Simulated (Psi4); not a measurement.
# doublet C3H6S+: levels of theory compared

Wanted: a comparison of 3 runs (UMP2/6-31G*, UCCSD/6-31G*, UCCSD(T)/6-31G*) of doublet C3H6S+. 

Program for the calculation: Psi4 1.11.

1 further run of the same task is left out (set aside as unsound or not needed).

**1. Starting point**

C3H6S+ has 10 atoms, charge +1, and is taken as a doublet. SMILES of the parent species: `CC1CS1`. Geometry: relaxed at PBE0-D4/def2-TZVP. That shape belongs to the parent species and isn't relaxed for this state.

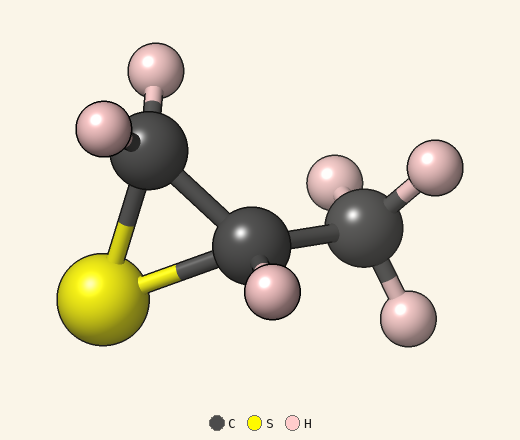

The structure, seen from a chosen angle (carbon dark grey, sulfur yellow, hydrogen pink).

**2. The energy at UMP2/6-31G(d) (spherical functions) (run 1)**

run.py

```python
import psi4

psi4.set_memory('2200 MB')
psi4.set_num_threads(1)
psi4.set_output_file('psi4.out', False)

mol = psi4.geometry("""
1 2
C
C 1 1.499546
C 2 1.47785 1 120.31696
S 3 1.804201 2 66.15199 1 110.0621
H 1 1.091535 2 111.18224 3 -155.52241
H 1 1.091598 5 108.14644 2 -121.58094
H 1 1.094948 5 108.00361 6 -117.39216
H 2 1.086585 3 115.47438 4 -104.44193
H 3 1.085265 2 117.39978 8 148.38839
H 3 1.084353 9 114.94147 2 146.99818
units angstrom
symmetry c1
""")

psi4.set_options({
    'basis': '6-31G*',
    'reference': 'uhf',
    'puream': True,
    'e_convergence': 1e-09,
    'd_convergence': 1e-08,
    'scf_type': 'pk',
    'num_frozen_docc': 8,
    'mp2_type': 'conv',
    'maxiter': 100,
})

e, wfn = psi4.energy('mp2', return_wfn=True)
print(f'total energy {e:.8f} hartree = {e * 27.211386:.5f} eV')
```

The run is started by

```
$ python run.py
```

psi4.out:

```text
[...]
  Running in c1 symmetry.
[...]
  Nuclear repulsion =  161.000944724794380
[...]
  Multiplicity = 2
[...]
  Nalpha       = 20
  Nbeta        = 19
[...]
    Number of basis functions: 72
[...]
   @UHF iter   1:  -514.20780635580968   -1.47914e-02   4.65346e-03 ADIIS/DIIS
[...]
   @UHF iter  17:  -514.30039069349414   -5.79803e-12   7.32786e-09 DIIS
[...]
   @S^2 Observed:                7.642882872E-01
[...]
    Orbital Energies [Eh]
    ---------------------
    Alpha Occupied:
       1A    -92.261833     2A    -11.512415     3A    -11.504867
       4A    -11.417231     5A     -9.276619     6A     -6.972035
       7A     -6.953371     8A     -6.952296     9A     -1.433949
      10A     -1.200733    11A     -1.115441    12A     -1.024855
      13A     -0.909043    14A     -0.845024    15A     -0.780217
      16A     -0.760565    17A     -0.735799    18A     -0.699400
      19A     -0.694863    20A     -0.666407
    Alpha Virtual:
      21A     -0.076850    22A     -0.031576    23A      0.043471
      24A      0.065405    25A      0.094706    26A      0.124544
[...]
  @UHF Final Energy:  -514.30039069349414
   => Energetics <=
    Nuclear Repulsion Energy =            161.0009447247943797
    One-Electron Energy =               -1016.1221370088096592
    Two-Electron Energy =                 340.8208015905211141
    Total Energy =                       -514.3003906934941369
  UHF NO Occupations:
  HONO-2 :   18  A 1.9980106
  HONO-1 :   19  A 1.9954644
[...]
 Multipole Moments:
 ------------------------------------------------------------------------------------
     Multipole            Electronic (a.u.)      Nuclear  (a.u.)        Total (a.u.)
 ------------------------------------------------------------------------------------
 L = 1.  Multiply by 2.5417464519 to convert [e a0] to [Debye]
 Dipole X            :          4.3144145           -4.6819861           -0.3675716
 Dipole Y            :          0.1358352           -0.3068471           -0.1710118
 Dipole Z            :          4.5459617           -4.2951871            0.2507746
 Magnitude           :                                                    0.4766989
[...]
	SCS-MP2 Total Energy (a.u.)        :  -514.77713103598376
	SOS-MP2 Total Energy (a.u.)        :  -514.73796385193430
	SCSN-MP2 Total Energy (a.u.)       :  -514.50719342527577
[...]
	SOS-PI-MP2 Total Energy (a.u.)     :  -514.81089271167423
[...]
	MP2 Total Energy (a.u.)            :  -514.78253654434286
[...]
```

The script printed:

```text
total energy -514.78253654 hartree = -14007.94631 eV
```

Wall time 4.2 s (1 thread of AMD EPYC 9B45 (Zen 5), shared host); peak memory 0.31 GiB.

**3. The energy at UCCSD/6-31G(d) (spherical functions) (run 2)**

run_ase.py

```python
import numpy as np
from ase.calculators.psi4 import Psi4
from ase import Atoms

a = Atoms(['C', 'C', 'C', 'S', 'H', 'H', 'H', 'H', 'H', 'H'], positions=[
    [-0.771860, 0.975470, 0.157190],
    [0.084710, -0.040410, -0.537730],
    [0.907840, -0.984260, 0.246900],
    [-0.485520, -1.759240, -0.597550],
    [-1.605710, 1.286790, -0.474650],
    [-1.181030, 0.564280, 1.081900],
    [-0.181470, 1.864830, 0.400890],
    [0.518080, 0.286930, -1.478850],
    [0.825740, -0.939040, 1.328110],
    [1.889220, -1.255360, -0.126220],
])
calc = Psi4(atoms=a, method='ccsd', basis='6-31G*', memory='2200MB', num_threads=1, charge=1, multiplicity=2, label='psi4-calc', reference='uhf')
calc.psi4.set_options({'puream': True, 'e_convergence': 1e-09, 'd_convergence': 1e-08, 'scf_type': 'pk', 'num_frozen_docc': 8, 'maxiter': 100})
a.calc = calc

print(f'energy: {a.get_potential_energy():.6f} eV')
```

The run is started by

```
$ python run_ase.py
```

psi4-calc.dat:

```text
[...]
  Running in c1 symmetry.
[...]
  Nuclear repulsion =  161.000948939061118
[...]
  Multiplicity = 2
[...]
  Nalpha       = 20
  Nbeta        = 19
[...]
    Number of basis functions: 72
[...]
   @UHF iter   1:  -514.20780634474534   -1.47910e-02   4.65346e-03 ADIIS/DIIS
[...]
   @UHF iter  17:  -514.30039069911140   -5.45697e-12   7.32783e-09 DIIS
[...]
   @S^2 Observed:                7.642882867E-01
[...]
    Orbital Energies [Eh]
    ---------------------
    Alpha Occupied:
       1A    -92.261833     2A    -11.512415     3A    -11.504867
       4A    -11.417231     5A     -9.276619     6A     -6.972035
       7A     -6.953371     8A     -6.952296     9A     -1.433949
      10A     -1.200733    11A     -1.115441    12A     -1.024855
      13A     -0.909043    14A     -0.845024    15A     -0.780217
      16A     -0.760565    17A     -0.735799    18A     -0.699400
      19A     -0.694863    20A     -0.666407
    Alpha Virtual:
      21A     -0.076850    22A     -0.031576    23A      0.043471
      24A      0.065405    25A      0.094706    26A      0.124544
[...]
  @UHF Final Energy:  -514.30039069911140
   => Energetics <=
    Nuclear Repulsion Energy =            161.0009489390611179
    One-Electron Energy =               -1016.1221451269207137
    Two-Electron Energy =                 340.8208054887482490
    Total Energy =                       -514.3003906991114036
  UHF NO Occupations:
  HONO-2 :   18  A 1.9980106
  HONO-1 :   19  A 1.9954644
[...]
 Multipole Moments:
 ------------------------------------------------------------------------------------
     Multipole            Electronic (a.u.)      Nuclear  (a.u.)        Total (a.u.)
 ------------------------------------------------------------------------------------
 L = 1.  Multiply by 2.5417464519 to convert [e a0] to [Debye]
 Dipole X            :         -0.7224036            1.1980457            0.4756422
 Dipole Y            :         -5.8387857            5.8491614            0.0103757
 Dipole Z            :         -2.1645109            2.1944892            0.0299783
 Magnitude           :                                                    0.4766989
[...]
      * MP2 total energy                      = -514.782536541920649
[...]
      * CCSD total energy                     = -514.831607367484708
```

Standard output:

```text
energy: -14009.281606 eV
```

Wall time 17 s (1 thread of AMD EPYC 9B45 (Zen 5), shared host); peak memory 0.39 GiB.

**4. The energy at UCCSD(T)/6-31G(d) (spherical functions) (run 3)**

c3h6s.py

```python
import psi4

psi4.set_memory(2200000000)
psi4.set_num_threads(1)
psi4.core.set_output_file('psi4.out', False)

m = psi4.geometry("""
1 2
C     -0.771860     0.975470     0.157190
C      0.084710    -0.040410    -0.537730
C      0.907840    -0.984260     0.246900
S     -0.485520    -1.759240    -0.597550
H     -1.605710     1.286790    -0.474650
H     -1.181030     0.564280     1.081900
H     -0.181470     1.864830     0.400890
H      0.518080     0.286930    -1.478850
H      0.825740    -0.939040     1.328110
H      1.889220    -1.255360    -0.126220
symmetry c1
""")

psi4.set_options({
    'basis': '6-31G*',
    'reference': 'uhf',
    'puream': True,
    'e_convergence': 1e-09,
    'd_convergence': 1e-08,
    'scf_type': 'pk',
    'num_frozen_docc': 8,
    'maxiter': 100,
})

result = psi4.energy("ccsd(t)")
print(f'ccsd(t) energy: {result:.10f} Eh')
for k, v in sorted(psi4.core.scalar_variables().items()):
    print(f'{k:45s} {v:18.10f}')
```

The run is started by

```
$ python c3h6s.py
```

psi4.out:

```text
[...]
  Running in c1 symmetry.
[...]
  Nuclear repulsion =  161.000948939061118
[...]
  Multiplicity = 2
[...]
  Nalpha       = 20
  Nbeta        = 19
[...]
    Number of basis functions: 72
[...]
   @UHF iter   1:  -514.20780634474602   -1.47910e-02   4.65346e-03 DIIS/ADIIS
[...]
   @UHF iter  17:  -514.30039069911152   -5.57066e-12   7.32783e-09 DIIS
[...]
   @S^2 Observed:                7.642882867E-01
[...]
    Orbital Energies [Eh]
    ---------------------
    Alpha Occupied:
       1A    -92.261833     2A    -11.512415     3A    -11.504867
       4A    -11.417231     5A     -9.276619     6A     -6.972035
       7A     -6.953371     8A     -6.952296     9A     -1.433949
      10A     -1.200733    11A     -1.115441    12A     -1.024855
      13A     -0.909043    14A     -0.845024    15A     -0.780217
      16A     -0.760565    17A     -0.735799    18A     -0.699400
      19A     -0.694863    20A     -0.666407
    Alpha Virtual:
      21A     -0.076850    22A     -0.031576    23A      0.043471
      24A      0.065405    25A      0.094706    26A      0.124544
[...]
  @UHF Final Energy:  -514.30039069911152
   => Energetics <=
    Nuclear Repulsion Energy =            161.0009489390611179
    One-Electron Energy =               -1016.1221451269209410
    Two-Electron Energy =                 340.8208054887483058
    Total Energy =                       -514.3003906991115173
  UHF NO Occupations:
  HONO-2 :   18  A 1.9980106
  HONO-1 :   19  A 1.9954644
[...]
 Multipole Moments:
 ------------------------------------------------------------------------------------
     Multipole            Electronic (a.u.)      Nuclear  (a.u.)        Total (a.u.)
 ------------------------------------------------------------------------------------
 L = 1.  Multiply by 2.5417464519 to convert [e a0] to [Debye]
 Dipole X            :         -0.7224036            1.1980457            0.4756422
 Dipole Y            :         -5.8387857            5.8491614            0.0103757
 Dipole Z            :         -2.1645109            2.1944892            0.0299783
 Magnitude           :                                                    0.4766989
[...]
      * MP2 total energy                      = -514.782536541919967
[...]
      * CCSD total energy                     = -514.831607367484025
[...]
      * CCSD(T) total energy                     = -514.849343673027988
```

It took 36 s on 1 thread of AMD EPYC 9B45 (Zen 5), shared host; peak memory 0.38 GiB.

**5. Overview of the runs**

| run | level | mp2 type | energy (Eh) | HOMO energy (eV) | LUMO energy (eV) | correlation energy (mEh) | wall time |
| --- | --- | --- | --- | --- | --- | --- | --- |
| 1 | UMP2/6-31G* (spherical functions) | conv | -514.782537 | -17.96 | -6.26 | -482.1 | 4.2 s |
| 2 | UCCSD/6-31G* (spherical functions) | – | -514.831607 | -17.96 | -6.26 | -531.2 | 17 s |
| 3 | UCCSD(T)/6-31G* (spherical functions) | – | -514.849344 | -17.96 | -6.26 | -549.0 | 36 s |

**6. What came out**

| quantity | value |
| --- | --- |
| run 3: total energy | -514.84934 Eh |
| run 3: HOMO energy (Hartree–Fock orbitals) (highest over α and β) | -17.96 eV |
| run 3: LUMO energy (Hartree–Fock orbitals) (lowest over α and β) | -6.26 eV |
| run 3: correlation energy (8 core orbitals frozen) | -549.0 mEh |
| run 3: (T) correction | -17.74 mEh |
| run 3: ⟨S²⟩ of the reference determinant | 0.764 |
| run 3: T1 diagnostic | 0.018 |

All runs together took 57 s, the longest 36 s.
